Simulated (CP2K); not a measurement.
# Near-edge X-ray absorption of trimethylphosphine by TDDFT

Aim: the absorption lines of gas-phase trimethylphosphine (C K edge), atom by atom, and how they depend on functional, basis and the core-level correction.

Method: linear-response TDDFT with core-valence separation, all-electron GAPW, in CP2K 2026.2.

## Step 1: Starting point

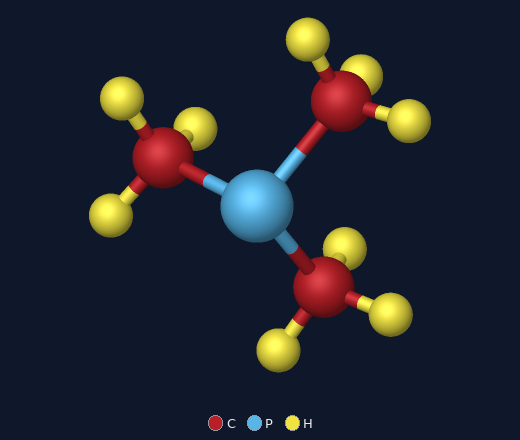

The cell as given, tilted (carbon red, phosphorus blue, hydrogen yellow).

Bond lengths: C1–P2 1.834 Å, P2–C3 1.834 Å, P2–C4 1.834 Å, C1–H5 1.094 Å, C1–H6 1.094 Å, C1–H7 1.094 Å, C3–H8 1.094 Å, C3–H9 1.094 Å, C3–H10 1.094 Å, C4–H11 1.094 Å, C4–H12 1.094 Å, C4–H13 1.094 Å. Angles: C1–P2–C3 100.0°, C1–P2–C4 100.0°, C3–P2–C4 100.0°, P2–C1–H5 111.8°, P2–C1–H6 110.4°, P2–C1–H7 110.4°, H5–C1–H6 108.1°, H5–C1–H7 108.1°, H6–C1–H7 108.0°, P2–C3–H8 111.8°, P2–C3–H9 110.4°, P2–C3–H10 110.4°, H8–C3–H9 108.1°, H8–C3–H10 108.1°.

## Step 2: Geometry

The start structure is a rough guess, built from the bonding pattern.

run.inp

```
&GLOBAL
  PROJECT mol
  RUN_TYPE GEO_OPT
  PRINT_LEVEL LOW
  PREFERRED_DIAG_LIBRARY SCALAPACK
&END GLOBAL
&MOTION
  &GEO_OPT
    OPTIMIZER BFGS
    MAX_ITER 60
    MAX_FORCE 6.0E-4
    MAX_DR 6.0E-3
    RMS_DR 3.0E-3
  &END GEO_OPT
&END MOTION
&FORCE_EVAL
  &DFT
    BASIS_SET_FILE_NAME BASIS_MOLOPT_UZH
    POTENTIAL_FILE_NAME POTENTIAL_UZH
    CHARGE 0
    &MGRID
      CUTOFF 320
      REL_CUTOFF 40
    &END MGRID
    &SCF
      EPS_SCF 1.0E-6
      MAX_SCF 60
    &END SCF
    &XC
      &XC_FUNCTIONAL PBE
      &END XC_FUNCTIONAL
    &END XC
  &END DFT
  &SUBSYS
    &CELL
      ABC 12 12 12
      PERIODIC XYZ
    &END CELL
    &TOPOLOGY
      &CENTER_COORDINATES
      &END CENTER_COORDINATES
    &END TOPOLOGY
    &COORD
      C    -0.421200    1.537100    0.309400
      P    -0.196800   -0.195700    0.867400
      C     1.518000   -0.496900    0.290500
      C    -1.132800   -1.075900   -0.441500
      H    -0.157200    1.661800   -0.745100
      H     0.206700    2.211200    0.899400
      H    -1.462500    1.846600    0.438400
      H     1.645400   -0.229000   -0.762600
      H     1.778700   -1.553000    0.406900
      H     2.226800    0.092400    0.879700
      H    -0.818700   -0.767200   -1.443100
      H    -0.982700   -2.156200   -0.355700
      H    -2.203800   -0.875300   -0.343800
    &END COORD
    &KIND C
      BASIS_SET TZV2P-MOLOPT-PBE-GTH-q4
      POTENTIAL GTH-PBE-q4
    &END KIND
    &KIND P
      BASIS_SET TZV2P-MOLOPT-PBE-GTH-q5
      POTENTIAL GTH-PBE-q5
    &END KIND
    &KIND H
      BASIS_SET TZV2P-MOLOPT-PBE-GTH-q1
      POTENTIAL GTH-PBE-q1
    &END KIND
  &END SUBSYS
&END FORCE_EVAL
```

Launch:

```console
$ OMP_NUM_THREADS=4 cp2k.psmp -i run.inp -o run.out
```

Numbers of over 12 decimals in the logs are rounded to 6 here.

The log of the run:

```text
 [... set-up and first SCF ...]
    12 DIIS/Diag.  0.64E-06    0.8     0.00000073       -29.0115674635 -2.14E-11
  *** SCF run converged in    12 steps ***
  Electronic density on regular grids:        -25.9999999999        0.0000000001
  Core density on regular grids:               25.9999999977       -0.0000000023
  Total charge density on r-space grids:       -0.0000000022
  Total charge density g-space grids:          -0.0000000022
  Overlap energy of the core charge distribution:               2.59959e-06
[...]
Total charge density on r-space grids:       -0.0000000022
  Total charge density g-space grids:          -0.0000000022
  Overlap energy of the core charge distribution:               2.24362e-06
  Self energy of the core charge distribution:                -69.047907
  Core Hamiltonian energy:                                     20.592922
  Hartree energy:                                              29.593019
  Exchange-correlation energy:                                -10.150288
  Total energy:                                               -29.012252
 ENERGY| Total FORCE_EVAL ( QS ) energy [hartree]            -29.012252
```

Run time: 50 s. Hardware: 4 threads of Arm Neoverse V2, shared host; peak memory 1.1 GiB; 2 min of CPU time.

The optimisation converged. Bond lengths (Å): C1–P2 1.851, P2–C3 1.851, P2–C4 1.851, C–H 1.098 to 1.101.

## Step 3: C K edge, PBEh(45%), aug-cc-pVDZ

One atom of each bonding pattern is excited: C1 (bonded to P and 3 H), counted 3 times.

run.inp

```
&GLOBAL
  PROJECT mol
  RUN_TYPE ENERGY
  PRINT_LEVEL LOW
  PREFERRED_DIAG_LIBRARY SCALAPACK
&END GLOBAL
&FORCE_EVAL
  &DFT
    BASIS_SET_FILE_NAME EMSL_BASIS_SETS
    POTENTIAL_FILE_NAME POTENTIAL
    AUTO_BASIS RI_XAS MEDIUM
    CHARGE 0
    &MGRID
      CUTOFF 300
      REL_CUTOFF 50
      NGRIDS 5
    &END MGRID
    &QS
      METHOD GAPW
    &END QS
    &POISSON
      PERIODIC NONE
      PSOLVER WAVELET
    &END POISSON
    &SCF
      SCF_GUESS ATOMIC
      EPS_SCF 1.0E-07
      MAX_SCF 60
    &END SCF
    &XC
      &XC_FUNCTIONAL
        &HYB_GGA_XC_PBEH
          _BETA 0.45
        &END HYB_GGA_XC_PBEH
      &END XC_FUNCTIONAL
      &HF
        FRACTION 0.45
        &MEMORY
          MAX_MEMORY 6000
        &END MEMORY
      &END HF
    &END XC
    &XAS_TDP
      &DONOR_STATES
        DEFINE_EXCITED BY_INDEX
        ATOM_LIST 1
        STATE_TYPES 1s
        N_SEARCH 8
        LOCALIZE
      &END DONOR_STATES
      TAMM_DANCOFF T
      N_EXCITED 30
      GRID C 150 200
      &KERNEL
        RI_REGION 3
        &XC_FUNCTIONAL
          &HYB_GGA_XC_PBEH
            _BETA 0.45
          &END HYB_GGA_XC_PBEH
        &END XC_FUNCTIONAL
        &EXACT_EXCHANGE
          FRACTION 0.45
        &END EXACT_EXCHANGE
      &END KERNEL
    &END XAS_TDP
    &LOCALIZE
    &END LOCALIZE
  &END DFT
  &SUBSYS
    &CELL
      ABC 13 13 13
      PERIODIC NONE
    &END CELL
    &TOPOLOGY
      &CENTER_COORDINATES
      &END CENTER_COORDINATES
    &END TOPOLOGY
    &COORD
      C    -0.420461    1.541449    0.303780
      P    -0.202214   -0.200560    0.889749
      C     1.522058   -0.495844    0.286067
      C    -1.133101   -1.077263   -0.448288
      H    -0.153934    1.662368   -0.757992
      H     0.206825    2.213301    0.905301
      H    -1.466268    1.847762    0.442992
      H     1.645553   -0.225279   -0.774466
      H     1.779298   -1.556386    0.412385
      H     2.228765    0.093016    0.886411
      H    -0.814410   -0.763846   -1.454880
      H    -0.984187   -2.161310   -0.351398
      H    -2.207922   -0.877408   -0.339661
    &END COORD
    &KIND C
      BASIS_SET aug-cc-pVDZ
      POTENTIAL ALL
    &END KIND
    &KIND P
      BASIS_SET aug-cc-pVDZ
      POTENTIAL ALL
    &END KIND
    &KIND H
      BASIS_SET aug-cc-pVDZ
      POTENTIAL ALL
    &END KIND
  &END SUBSYS
&END FORCE_EVAL
```

The log of the run:

```text
[banner, memory and clock lines left out]
 [... set-up lines ...]
 [... banner ...]
 TOTAL NUMBERS AND MAXIMUM NUMBERS
  Total number of            - Atomic kinds:                                   3
                             - Atoms:                                         13
                             - Shell sets:                                    77
                             - Shells:                                        83
                             - Primitive Cartesian functions:                138
                             - Cartesian basis functions:                    185
                             - Spherical basis functions:                    177
  Maximum angular momentum of the orbital basis functions:                     2
 SCF PARAMETERS         Density guess:                                    ATOMIC
                        max_scf:                                              60
                        max_scf_history:                                       0
                        max_diis:                                              4
                        eps_scf:                                        1.00E-07
                        eps_scf_history:                                0.00E+00
                        eps_diis:                                       1.00E-01
                        eps_eigval:                                     1.00E-05
                        level_shift [a.u.]:                             0.000000
                        Mixing method:                           DIRECT_P_MIXING
                        No outer SCF
 Extrapolation method: initial_guess
 Number of electrons:                                                         42
 Number of occupied orbitals:                                                 21
 Number of molecular orbitals:                                                21
 Number of orbital functions:                                                177
 Number of independent orbital functions:                                    177
 SCF WAVEFUNCTION OPTIMIZATION
  Step     Update method      Time    Convergence         Total energy    Change
     1 P_Mix/Diag. 0.40E+00    7.9     0.66223301      -461.6595761112 -4.62E+02
     2 P_Mix/Diag. 0.40E+00    1.8     0.32257044      -461.1887355841  4.71E-01
     3 P_Mix/Diag. 0.40E+00    1.8     0.17234163      -461.0027975621  1.86E-01
     4 P_Mix/Diag. 0.40E+00    1.8     0.10371917      -460.9294451377  7.34E-02
     5 P_Mix/Diag. 0.40E+00    1.8     0.06598036      -460.8996438961  2.98E-02
     6 DIIS/Diag.  0.29E-02    1.8     0.06313285      -460.8870289885  1.26E-02
     7 DIIS/Diag.  0.44E-03    1.8     0.00354433      -460.8759456403  1.11E-02
     8 DIIS/Diag.  0.14E-03    1.8     0.00268489      -460.8759465735 -9.33E-07
     9 DIIS/Diag.  0.22E-03    1.8     0.00083869      -460.8759466292 -5.57E-08
    10 DIIS/Diag.  0.14E-04    1.9     0.00012190      -460.8759467334 -1.04E-07
    11 DIIS/Diag.  0.38E-05    1.8     0.00001413      -460.8759467345 -1.10E-09
    12 DIIS/Diag.  0.18E-05    1.8     0.00000287      -460.8759467345 -3.39E-11
    13 DIIS/Diag.  0.48E-06    1.8     0.00000071      -460.8759467345 -8.01E-12
    14 DIIS/Diag.  0.16E-06    1.9     0.00000025      -460.8759467345  6.82E-13
    15 DIIS/Diag.  0.17E-07    1.8     0.00000003      -460.8759467345 -2.27E-13
  *** SCF run converged in    15 steps ***
  Electronic density on regular grids:        -29.7572248811       12.2427751189
  Core density on regular grids:               42.0000000000       -0.0000000000
  Hard and soft densities (Lebedev):         -167.8475855668     -155.6048104865
  Total Rho_soft + Rho1_hard - Rho1_soft      -41.9999999614
  Total charge density (r-space):               0.0000000386
  Total Rho_soft + Rho0_soft (g-space):         0.0000000696
  Overlap energy of the core charge distribution:               6.19807e-06
  Self energy of the core charge distribution:               -247.640245
  Core Hamiltonian energy:                                   -211.254179
  Hartree energy:                                              79.356957
  Exchange-correlation energy:                                 -7.874068
  Hartree-Fock Exchange energy:                               -18.619581
  GAPW| Exc from hard and soft atomic rho1:                   -16.172711
  GAPW| local Eh = 1 center integrals:                        -38.672125
  Total energy:                                              -460.875947
  !===========================================================================!
  !                              XAS TDP                                      !
  !    Starting TDDFPT driven X-rays absorption spectroscopy calculations     !
  !===========================================================================!
  # Create and initialize the XAS_TDP environment
 LOCALIZE| The spread relative to a set of orbitals is computed
 LOCALIZE| Orbitals to be localized: Those with index between          1 and        8
 LOCALIZE| Spread defined by the Berry phase operator
 LOCALIZE| Optimal unitary transformation generated by Jacobi algorithm
  XAS_TDP| Reference calculation: Restricted Closed-Shell Kohn-Sham
  XAS_TDP| Tamm-Dancoff Approximation (TDA): On
  XAS_TDP| Transition Dipole Representation: VELOCITY
  XAS_TDP| EPS_PGF_XAS: 1.0E-05 (= EPS_PGF_ORB)
  XAS_TDP| EPS_FILTER: 1.0E-10
  XAS_TDP| Radial Grid(s) Info: Kind,  na,  nr
                                   C, 150, 200
  XAS_TDP| RI Region's Radius:  3.00 Ang
  XAS_TDP| XC Kernel Functional(s) used for the kernel:
 [... set-up lines ...]
  XAS_TDP| Exact Exchange Kernel: Yes
  EXACT_EXCHANGE| Scale: 0.450
  EXACT_EXCHANGE| Potential : Coulomb
  EXACT_EXCHANGE| EPS_SCREENING: 1.0E-08
  XAS_TDP| Overlap matrix occupation:  1.00
  # Localizing core orbitals for better identification
    Spread Functional     sum_in -w_i ln(|z_in|^2)    sum_in w_i(1-|z_in|^2)
                          sum_in w_i(1-|z_in|^2)/n
    Initial Spread (Berry) :                 6.1997511728        6.0473013829
                                             0.7559126729
    Localization by iterative Jacobi rotation
    Localization  for spin   1 converged in   1347 iterations
    Spread Functional     sum_in -w_i ln(|z_in|^2)    sum_in w_i(1-|z_in|^2)
                          sum_in w_i(1-|z_in|^2)/n
    Total Spread (Berry) :                   1.2637620751        1.2609429863
                                             0.1576178733
  # Diagonalize localized MOs wrt the KS matrix in the subspace of each excited
    atom for better donor state identification.
  # Assign the relevant subset of the    8  lowest energy MOs to excited atoms
                    Associated    Associated        Distance to   MO spread (Ang^2)
  Spin  MO index    atom index     atom kind    MO center (Ang)   -w_i ln(|z_ij|^2)
     1         3             1             C          2.955E-05           2.756E-02
  # Integrating the xc kernel on the atomic grids ...
      Excited atom, natoms in RI_REGION:
                 1                    9
  # Computing the RI 3-center Coulomb integrals ...
  # Computing the RI 3-center Exchange integrals for batch    1(/   1) of 1 atoms of kind: C
  # Start of calculations for donor state of type 1s for atom   1 of kind C
    The following localized MO(s) have been associated with the donor state(s)
    based on the overlap with the components of a minimal STO basis:
                                             Spin   MO index     overlap(sum)
                                                1          3          0.99242
    The next best overlap for spin 1 is 0.00000 for MO with index    1
    Mulliken population analysis retricted to the associated MO(s) yields:
                                                  Spin  MO index     charge
                                                     1         3      0.992
    Calculations done:
    First singlet XAS excitation energy (eV):                283.674487
  !===========================================================================!
  !     End of TDDFPT driven X-rays absorption spectroscopy calculations      !
  !===========================================================================!
 ENERGY| Total FORCE_EVAL ( QS ) energy [hartree]           -460.875947
```

Wall time 39 s (4 threads); peak memory 1.9 GiB.

177 basis functions. The leading line of an atom is its first one with 35 % of the strongest within 2.5 eV of its lowest line over the strength cut. The first lines with a strength over 0.0015, states within 0.01 eV together:

| atom | energy (eV) | states | strength, one atom |
| --- | --- | --- | --- |
| C1 (bonded to P and 3 H), 3 alike | 283.67 | 1 | 0.0056 |
|  | 284.20 | 1 | 0.0197 |
|  | 284.37 | 1 | 0.0175 |
|  | 284.45 | 1 | 0.0184 |
|  | 284.97 | 1 | 0.0045 |
|  | 285.10 | 1 | 0.0105 |
|  | 285.35 | 1 | 0.0021 |

On this uncorrected scale the thresholds (GW2X ionisation energy less its shift, from the run below) lie at C1 285.7 eV; lines above them are discretised continuum.

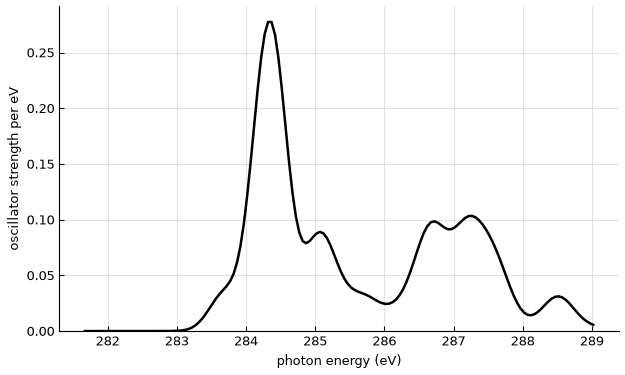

The C K spectrum of all atoms, Gaussian full width 0.5 eV.

## Step 4: GW2X correction, C K edge

Changed: GW2X switched on. The orbitals of the earlier run with this functional and basis are copied in, so most of the SCF is skipped.

Changes to run.inp since step 3:

```diff
@@ -25,3 +25,3 @@
     &SCF
-      SCF_GUESS ATOMIC
+      SCF_GUESS RESTART
       EPS_SCF 1.0E-07
@@ -64,2 +64,4 @@
       &END KERNEL
+      &GW2X
+      &END GW2X
     &END XAS_TDP
```

The log of the run:

```text
 [... SCF ...]
 Total energy:                                              -460.875947
 [...]
  # Start of calculations for donor state of type 1s for atom   1 of kind C
    The following localized MO(s) have been associated with the donor state(s)
    based on the overlap with the components of a minimal STO basis:
                                             Spin   MO index     overlap(sum)
                                                1          3          0.99242
    The next best overlap for spin 1 is 0.00000 for MO with index    1
    Mulliken population analysis retricted to the associated MO(s) yields:
                                                  Spin  MO index     charge
                                                     1         3      0.992
    - GW2X correction for donor MO with spin  1 and MO index    3:
                             iteration                convergence (eV)
                                     1                       11.497644
                                     2                        1.723058
                                     3                        0.017209
                                     4                        0.000002
      Final GW2X shift for this donor MO (eV):   5.854020
    Calculations done:
    First singlet XAS excitation energy (eV):                289.528507
    Ionization potentials for XPS (GW2X):                    291.551554
  !===========================================================================!
  !     End of TDDFPT driven X-rays absorption spectroscopy calculations      !
  !===========================================================================!
 ENERGY| Total FORCE_EVAL ( QS ) energy [hartree]           -459.586433
```

Elapsed: 15 s, on 4 threads; peak memory 1.9 GiB.

The closing ENERGY line (-459.586 Ha) differs from the SCF total energy (-460.876 Ha); it is printed after the GW2X step and isn't used here.

Against PBEh(45%) in aug-cc-pVDZ, the leading line moves by +5.86 eV, to 290.06 eV.

| atom | GW2X shift (eV) | core ionisation energy (eV) | leading line (eV) | term value (eV) |
| --- | --- | --- | --- | --- |
| C1 | 5.85 | 291.55 | 290.06 | 1.49 |

## Step 5: Another functional, C K edge

Changed: functional from PBEh(45%) to PBE0.

Changes to run.inp since step 3:

```diff
@@ -32,3 +32,2 @@
         &HYB_GGA_XC_PBEH
-          _BETA 0.45
         &END HYB_GGA_XC_PBEH
@@ -36,3 +35,3 @@
       &HF
-        FRACTION 0.45
+        FRACTION 0.25
         &MEMORY
@@ -57,3 +56,2 @@
           &HYB_GGA_XC_PBEH
-            _BETA 0.45
           &END HYB_GGA_XC_PBEH
@@ -61,3 +59,3 @@
         &EXACT_EXCHANGE
-          FRACTION 0.45
+          FRACTION 0.25
         &END EXACT_EXCHANGE
```

The log of the run:

```text
 [... SCF ...]
 Total energy:                                              -460.824355
 [...]
  # Start of calculations for donor state of type 1s for atom   1 of kind C
    The following localized MO(s) have been associated with the donor state(s)
    based on the overlap with the components of a minimal STO basis:
                                             Spin   MO index     overlap(sum)
                                                1          3          0.99117
    The next best overlap for spin 1 is 0.00000 for MO with index    1
    Mulliken population analysis retricted to the associated MO(s) yields:
                                                  Spin  MO index     charge
                                                     1         3      0.991
    Calculations done:
    First singlet XAS excitation energy (eV):                277.166223
  !===========================================================================!
  !     End of TDDFPT driven X-rays absorption spectroscopy calculations      !
  !===========================================================================!
 ENERGY| Total FORCE_EVAL ( QS ) energy [hartree]           -460.824355
```

The job ended after 42 s (4 threads; peak memory 1.9 GiB; 1.9 min of CPU time).

For C1 the rule picks another line of the list in the two runs, so no shift is given.

(Part 1 of 2 ends here.)

[Banner, clock and machine lines of the logs are left out without a mark of their own.]

[Logs are printed without paths, hosts, clocks, repeated set-up lines and the standing remarks that a program may print on its own settings, such as how far it seeks lower states.]

[Hosts, paths, dates, database ids (printed as entryN), source tags and the programs' standing remarks are cut or masked in the printed files.]
